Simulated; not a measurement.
# Calculations on C2H3Si

### Relaxation

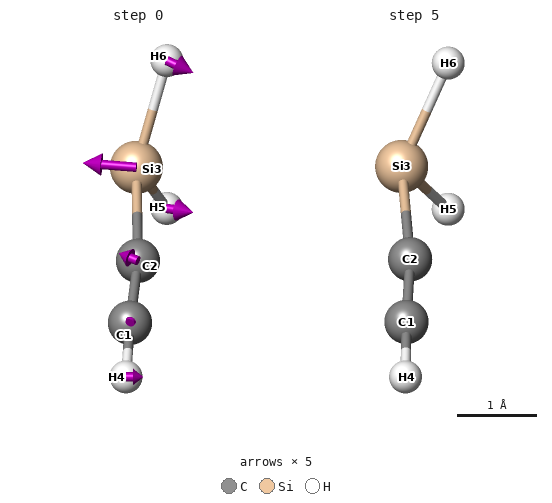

The structure of C2H3Si (multiplicity 2) before (left) and after (right) a relaxation, at one scale. The purple arrows give the displacements, 5 times their true length.

A ball-and-stick model, seen from a free direction.

The run was meant to prepare an end point of a later path (hydrogen shift) calculation, from a guessed geometry; whether the relaxed structure still is that end point isn't judged here.

Level of theory: UKS PBE0/6-31G* in the program. Settings: collinear spin; force threshold 0.02 eV/Å; at most 50 steps.

### Describe what moved and what it gained.

After 5 geometry steps the energy has fallen by 0.095 eV. The largest force component goes from 1.2 to 0.013 eV/Å. The largest move after the best rigid fit is that of Si3, 0.14 Å. Largest moves by element: Si 0.14 Å, H 0.08 Å, C 0.06 Å. Some distances before and after: Si3–H5 1.451 → 1.488 Å, C1–H4 1.051 → 1.069 Å, C1–C2 1.210 → 1.218 Å, C2–Si3 1.814 → 1.806 Å. Bond angles that change, for instance: H5–Si3–H6 118.1° → 111.7°, C2–Si3–H5 115.8° → 111.8°.

### Relaxation

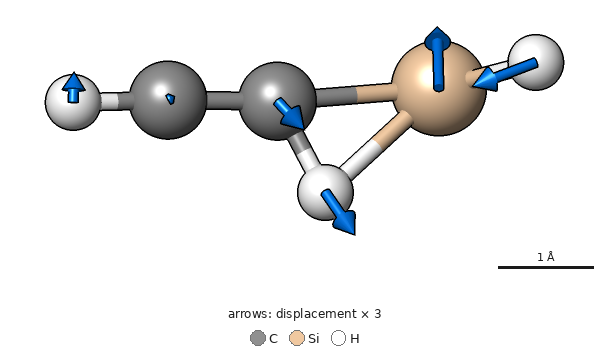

A relaxation of C$_{2}$H$_{3}$Si (multiplicity 2). The starting structure is drawn; blue arrows show the displacements, 3 times their true length. The two geometries are superimposed by the best rigid fit.

A ball-and-stick model, seen at a tilt.

The run was meant to prepare an end point of a later path (hydrogen shift) calculation, from a guessed geometry; whether the relaxed structure still is that end point isn't judged here.

Method: UKS PBE0/6-31G*.

Input
```yaml
crystal:
  periodic: [false, false, false]
  atoms:
    - { symbol: C, position_ang: [-0.66954, -1.60964, -0.22139] }
    - { symbol: C, position_ang: [-0.22799, -0.49291, -0.0742] }
    - { symbol: Si, position_ang: [0.27641, 1.23951, 0.11266] }
    - { symbol: H, position_ang: [-1.01889, -2.59386, -0.34297] }
    - { symbol: H, position_ang: [0.85941, -0.42791, -0.03635] }
    - { symbol: H, position_ang: [0.52333, 1.68704, 1.47045] }
magnetization:
  spin_polarized: true
  initial_magnetization: 1
basis:
  gaussian: { orbitals: "6-31G*" }
hamiltonian:
  xc: pbe0
relax:
  f_tol: 0.02
  max_steps: 50
```

Command:
```bash
dft run input.yaml --threads 1 --pin off --max-ram 2048MiB --backend cpu --events-out ev --progress --plain --runs-dir out
```

> What did the optimiser do to the structure, and how much energy did it gain?

Over 9 geometry steps the energy falls by 0.864 eV. Largest force component: 4.1 eV/Å at the start, 0.017 eV/Å at the end. The atom that moves furthest after the best rigid fit is Si3 (0.31 Å). By element the largest moves are Si 0.31 Å, H 0.26 Å, C 0.15 Å. Some distances before and after: Si3–H5 1.773 → 2.104 Å, Si3–H6 1.451 → 1.530 Å, C2–Si3 1.814 → 1.886 Å, C1–C2 1.210 → 1.272 Å. Bond angles that change, for instance: C2–Si3–H6 116.0° → 91.8°, C1–C2–Si3 174.6° → 155.2°, Si3–C2–H5 70.2° → 84.2°. Cost: 31 s on 1 thread of Intel(R) Xeon(R) Processor @ 2.70GHz, on a shared host, peak memory 0.14 GiB.

### Path

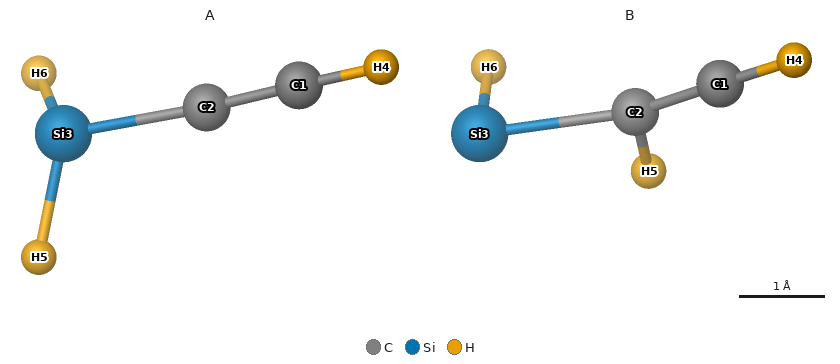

The two relaxed end points of a path for C$_{2}$H$_{3}$Si (multiplicity 2). A ball-and-stick model, seen at a tilt.

The calculation used UKS PBE0/6-31G* in the program.

Run with 7 movable images; climbing image; force threshold 0.05 eV/Å; iteration limit 60.

Start:
```xyz
6

C    -0.6586   -1.5950   -0.2181
C    -0.2647   -0.4506   -0.0813
Si    0.1544    1.2985    0.0838
H    -0.9774   -2.6088   -0.3326
H     1.1672    1.7203   -0.9208
H     0.5790    1.6356    1.4691
```

End:
```xyz
6

C    -0.4518   -1.2992   -0.3401
C    -0.1153   -0.0888   -0.1410
Si   -0.3945    1.7042    0.3746
H    -0.6778   -2.3293   -0.5111
H     0.8061    0.3290   -0.6704
H     0.8333    1.6841    1.2881
```

Q: What barrier does the band find between them, and by what path?

A: The highest point, image 6, lies 195.9 kJ/mol above the start and 27.3 kJ/mol above the end; the end is at +168.6 kJ/mol relative to the start. A hydrogen atom shifts from one atom to another. Breaking: Si3–H5 (1.49 → 1.64 at the top → 2.10 Å). Forming: C2–H5 (2.73 → 1.47 at the top → 1.14 Å). The band converged in 10 iterations, with a climbing image at the top. At the top, the vibrational analysis gives one imaginary mode (1260i cm⁻¹), as a transition state must have.

Energies of the converged images:

```tsv
image	path (Å)	E (kJ/mol)
0	0.00	0.0
1	0.29	2.9
2	0.59	12.1
3	0.88	30.0
4	1.17	70.5
5	1.46	142.4
6	1.76	195.9
7	2.09	172.6
8	2.42	168.6
```

The geometry at the top of the path:

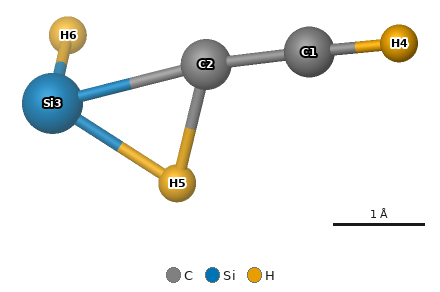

Cost: 3.7 min on 1 thread of Intel(R) Xeon(R) Processor @ 2.70GHz (shared host), peak memory 0.14 GiB.
